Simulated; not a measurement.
Single-point calculation of LaIr₂Si₂

System: LaIr₂Si₂ (I4/mmm, 5 atoms in the cell).
Method: DFT PBE, scalar-relativistic, plane waves, PAW, no spin polarisation.

The structure was built on a prototype by a generator; it need not be a known phase. Figures and captions count atoms from 1; the log counts them from 0 in places.

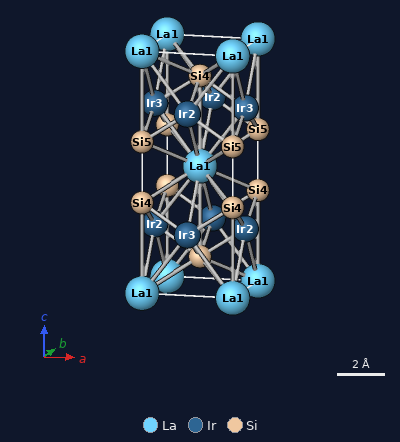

Fig. 1: The input geometry (ball-and-stick view of the cell 2 times as large as that of the calculation, set on its symmetry axes, seen slightly off an axis; atoms are numbered from 1 in the order of the input). An atom can appear more than once, as a periodic image.

### Key numbers

```json
{"quantity": "outcome", "value": "converged"}
{"quantity": "space group (tolerance 0.01 Å)", "value": "I4/mmm (139)"}
{"quantity": "electrons treated", "value": "53"}
{"quantity": "free energy", "value": "−31397.4036 eV"}
{"quantity": "Fermi energy", "value": "16.497 eV"}
{"quantity": "gap on the k-point mesh", "value": "none (metallic)"}
{"quantity": "pressure", "value": "4.73 GPa"}
{"quantity": "largest force (length of the vector)", "value": "0.292 eV/Å"}
{"quantity": "hardware", "value": "8 threads of Arm Neoverse V2, 24 GiB of memory available, shared host"}
{"quantity": "wall time", "value": "1 s (CPU time 5.2 s)"}
{"quantity": "peak memory", "value": "0.51 GiB"}
```

Spin–orbit coupling is left out, which matters for Ir.

### The input
```yaml
crystal:
  lattice:
    - [-2.02311507, 2.02311507, 5.29815779]
    - [2.02311507, -2.02311507, 5.29815779]
    - [2.02311507, 2.02311507, -5.29815779]
  atoms:
    - { symbol: La, position: [0.0, 0.0, 0.0] }
    - { symbol: Ir, position: [0.75, 0.25, 0.5] }
    - { symbol: Ir, position: [0.25, 0.75, 0.5] }
    - { symbol: Si, position: [0.374, 0.374, 0.0] }
    - { symbol: Si, position: [0.626, 0.626, 0.0] }
basis:
  ecutwfc: 420
kpoints:
  mp_grid: { grid: [6, 6, 6] }
hamiltonian:
  xc: pbe
scf:
  occupations: { method: gaussian, width: 0.1 }
output:
  forces: true
  stress: true
  eigenvalues: true
```

Command:
```bash
dft run input.yaml --threads 8 --pin off --max-ram 14336MiB --backend cpu --events-out ev --progress --plain --runs-dir out
```

### What the program printed
```
basis.fft_grid_basis auto: the FFT boxes are laid along the combinations [[1, 0, 1], [0, 1, 1], [0, 0, 1]] of the cell's own vectors, 4.046, 4.046 and 6.021 Å long. The dense box has 30×30×45 points. Along the cell's own vectors, as sized, it would have 45×45×45, 2.25 times as many. Of the 16 symmetry operations that the crystal satisfies within crystal.symmetry.tolerance (time reversal apart; of a slab, those that keep its plane) the dense box along the cell's own vectors carries 16, and the one as laid loses 12 of those. basis.fft_grid_basis: typed keeps the cell's own vectors: state it where this run's energies or levels are differenced outside the engine with another run's, or held beside a run that keeps those vectors.
Engine: dft, aarch64-unknown-linux-gnu
Pseudopotentials: kind: paw
Pseudopotential: La, paw, valence charge 11, recommended cutoff 420 eV (normal), La.paw
Pseudopotential: Ir, paw, valence charge 17, recommended cutoff 420 eV (normal), Ir.paw
Pseudopotential: Si, paw, valence charge 4, recommended cutoff 420 eV (normal), Si.paw
Functional definition: PBE
  parameter kappa = 0.804
  parameter beta = 0.06672455060314922
  exchange = pbe_x(kappa = kappa, mu = beta*pi^2/3)
  correlation = pbe_c(beta = beta)
Crystal: 5 atoms, lattice volume = 86.741 Å³
Basis set: ecut = 420 eV, 1685 PW (Γ), FFT grids on a1+a3, a2+a3, a3, exchange–correlation on 60×60×90 points (8 copies of the dense FFT grid, shifted against one another)
Bands: 32, of which v1, the nominal top of the filled ones, is band 27 counted from 1 (26 counted from 0)
Symmetry: 16 space group operations
Space group: I4/mmm (ITA 139), of the structure as read, at distance tolerance 4.4e-5 Å
k-points: 30 of 216
Non-local potential: La, projectors of the file, l = 0: 3, l = 1: 2, l = 2: 2, l = 3: 3
Non-local potential: Ir, projectors of the file, l = 0: 3, l = 1: 2, l = 2: 2, l = 3: 1
Non-local potential: Si, projectors of the file, l = 0: 2, l = 1: 2, l = 2: 2
PAW form: soft (Blöchl's): semilocal exchange-correlation on the pseudo side does not see the compensation charge
PAW one-centre angular grid: La, 590 points (default); XC on 64 Gauss nodes
PAW one-centre angular grid: Ir, 590 points (default); XC on 64 Gauss nodes
PAW one-centre angular grid: Si, 110 points (default); XC on 64 Gauss nodes
Initial density: superposition of atomic densities (neutral atoms: chi_scale 0, normalization atom), corrected by the library's trained network
Initial wavefunctions: pseudopotential atomic-orbital guess
Functional: x = pbe(κ = 0.804, μ = 0.2195149727645171), c = pbe(β = 0.06672455060314922)
SCF iter   1: F=—  HF=-31397.404105 eV  |F-HF|=—  |Δ(HF+E_count)|=         —  Δρ=3.15e-3  dr2=1.25e-2  ethr=1.77e-3  ⟨swp⟩=5.4  Hψ=3638  notcnv=0
preconditioner: auto → Kerker (q_TF=auto, 2.513 Å⁻¹)  [metal: Δε(μ)=0.033 eV  Ē_g=7.963 eV  σ=0.100 eV  W_gap=0.19  n_scr=32 (ndim 8)  ℏωp=23.6 eV  f_vac=0.000  D(μ)=2.82/eV (n_scr^D=24)]
SCF iter   2: F=—  HF=-31397.403432 eV  |F-HF|=—  |Δ(HF+E_count)|=   6.73e-4  Δρ=1.30e-3  dr2=7.82e-4  ethr=2.36e-5  ⟨swp⟩=2.0  Hψ=1979  notcnv=0  defer=2
SCF iter   3: F=—  HF=-31397.403583 eV  |F-HF|=—  |Δ(HF+E_count)|=   1.51e-4  Δρ=6.48e-4  dr2=2.50e-4  ethr=1.48e-6  ⟨swp⟩=1.4  Hψ=986  notcnv=0  defer=2
SCF iter   4: F=—  HF=-31397.403614 eV  |F-HF|=—  |Δ(HF+E_count)|=   3.12e-5  Δρ=7.76e-5  dr2=5.27e-6  ethr=4.71e-7  ⟨swp⟩=2.0  Hψ=1371  notcnv=0  defer=2
SCF iter   5: F=—  HF=-31397.403620 eV  |F-HF|=—  |Δ(HF+E_count)|=   5.31e-6  Δρ=1.64e-5  dr2=2.99e-7  ethr=9.95e-9  ⟨swp⟩=2.0  Hψ=1674  notcnv=0  defer=2
SCF iter   6: F=-31397.403620 eV  HF=-31397.403620 eV  |F-HF|=3.04e-8  |Δ(HF+E_count)|=   3.37e-8  Δρ=4.75e-6  dr2=4.54e-8  ethr=1.89e-10  ⟨swp⟩=9.3  Hψ=4294  notcnv=0
SCF 1 converged in 6 iterations: F = -31397.403620 eV  dr2 = 4.54e-8
  greatest PAW one-centre occupation: 1.000 electrons in one spin orbital (limit 2), on the Ir atom at site 2 (counted from 0), in its partial waves of l = 0
SCF converged after 6 iterations
Free energy (F): -31397.403620 eV
Harris-Foulkes:  -31397.403620 eV  (|F-HF|=3.04e-8)
Internal energy: -31397.389457 eV  (E = F + TS)
E sigma→0 (E₀):  -31397.396538 eV
Entropy (-TS):   -0.014163 eV (-2.833 meV/atom)
Fermi energy:    16.497497 eV
--- Per-component energies (eV) ---
  E_band       = -367.192937
  E_kinetic    = 1530.288187
  E_local      = -4360.444090  (includes V_loc(G=0)·N_el)
  E_nonlocal   = 290.700993
  E_hartree    = 1777.110660
  E_xc         = -791.359416
  E_vxc        = -848.901244  (∫ρ·V_xc dr)
  E_paw        = -24889.236637  (= ΣΔE_a)
  E_vpaw       = -533.071574  (= ΣTr[D̂ρ^β])
  E_aug_tail   = 0.000152  (compensation charges beyond the density's cutoff)
  E_ewald      = -4954.449305
  E_smearing   = -0.014163  (= −TS)
  E_closure    = 0.000000  (closes the sum)
  Σ components = -31397.403620   (vs F -31397.403620, Δ=0.00e0)
--- Forces (eV/Å), atoms counted from 1 ---
  atom   1  La     0.00000000     0.00000000     0.00000000
  atom   2  Ir     0.00000000    -0.00000000     0.00000000
  atom   3  Ir     0.00000000     0.00000000     0.00000000
  atom   4  Si    -0.00000000     0.00000000    -0.29246737
  atom   5  Si     0.00000000     0.00000000     0.29246737
  max |Σ_I F_I| component: 5.90e-17 eV/Å
--- Stress (GPa, compression-positive) ---
        7.928130       0.000000       0.000000
        0.000000       7.928130      -0.000000
        0.000000       0.000000      -1.669199
  P = ⅓ Tr σ = 4.7290 GPa (47.290 kbar)
--- Band table (eV; the first three rows and the last of 30) ---
  k-point 0: bands = ["-75.7770", "-75.7556", "-32.8400", "-32.8400", "-32.6338", "-32.6150", "-32.6150", "-32.5832", "-15.6720", "0.4231", "0.6095", "0.6095", "5.1964", "7.9815", "9.6779", "11.1743", "11.4874", "11.4874", "13.2154", "13.7946", "13.7946", "13.9172", "14.2776", "15.4629", "15.5065", "15.5065", "15.8560", "17.4065", "18.0182", "18.0182", "18.9761", "19.0666"]
  k-point 1: bands = ["-75.7743", "-75.7582", "-32.8472", "-32.7791", "-32.6792", "-32.6272", "-32.6096", "-32.5894", "-15.6551", "0.4216", "0.4570", "0.5036", "5.8664", "8.1505", "10.1213", "10.9719", "11.7400", "11.9130", "12.3501", "12.4800", "14.0780", "14.1801", "14.3350", "14.8119", "14.9947", "15.5472", "15.8949", "16.8174", "17.6709", "18.4508", "18.9989", "19.1308"]
  k-point 2: bands = ["-75.7689", "-75.7636", "-32.8616", "-32.8061", "-32.6557", "-32.6142", "-32.6018", "-32.5985", "-15.6219", "0.2050", "0.3005", "0.5193", "6.9296", "8.4141", "9.7458", "10.4188", "11.8571", "12.4208", "12.7498", "12.8424", "13.1881", "13.4177", "14.3224", "14.3451", "14.7869", "14.9911", "16.1343", "17.2564", "17.8634", "18.6806", "18.9351", "18.9813"]
  k-point 29: bands = ["-75.7770", "-75.7555", "-32.8400", "-32.8400", "-32.6339", "-32.6150", "-32.6150", "-32.5832", "-15.6680", "0.2493", "0.6231", "0.6231", "6.3481", "6.7964", "10.2008", "11.1791", "11.1791", "11.1923", "12.0592", "12.9750", "13.5828", "13.5828", "15.7175", "15.7771", "16.3901", "16.3901", "17.4064", "18.0461", "18.4868", "18.5284", "18.7509", "18.7509"]
```

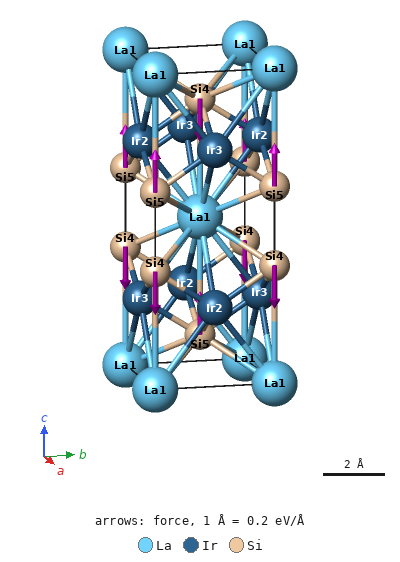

Fig. 2: Forces on the atoms as pink arrows (ball-and-stick view of the cell 2 times as large as that of the calculation, set on its symmetry axes, seen slightly off an axis; atoms are numbered from 1 in the order of the input). The largest act on Si4, Si5 (0.29 eV/Å). The geometry is not a stationary point of this energy.

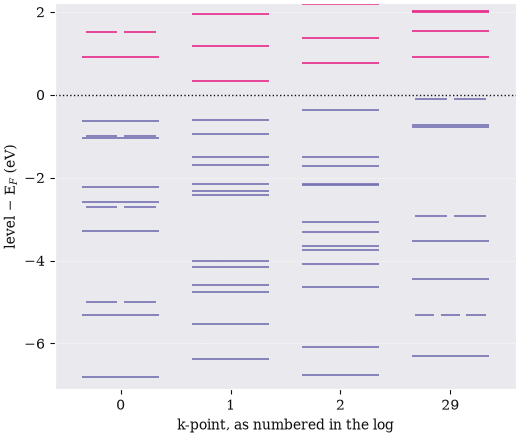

Fig. 3: Kohn–Sham levels near the Fermi level (dotted) at the few k-points that the log prints; levels within 0.02 eV of each other stand side by side. The system is metallic on the full mesh.
